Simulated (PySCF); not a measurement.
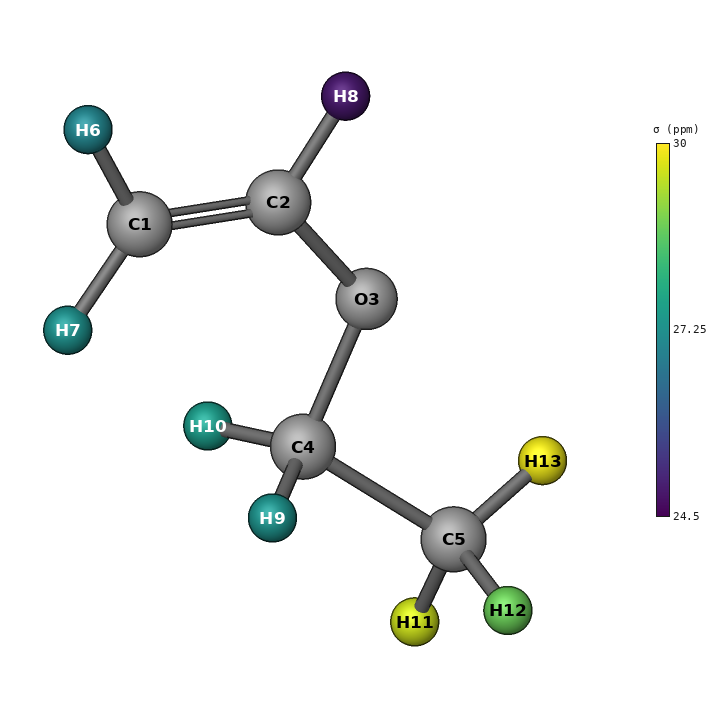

Atoms are coloured by their isotropic NMR shieldings (H only, the others grey). Geometry: a frame of a GFN2-xTB molecular-dynamics simulation, not a minimum. Method: GIAO PBE0/pcSseg-1 NMR shielding, non-relativistic, gas phase (PySCF 2.14.0).

List the isotropic NMR shieldings of the H atoms.

```csv
atom,σ (ppm)
H6,27.01
H7,27.27
H8,24.88
H9,27.31
H10,27.53
H11,29.58
H12,28.77
H13,29.84
```

Run time: the PBE0/pcSseg-1 NMR shielding run behind this (13 atoms in its input) needed 20 s of wall time on one thread of Intel Xeon at 2.5 GHz, with a peak memory of 0.59 GiB. The host was shared with other jobs.
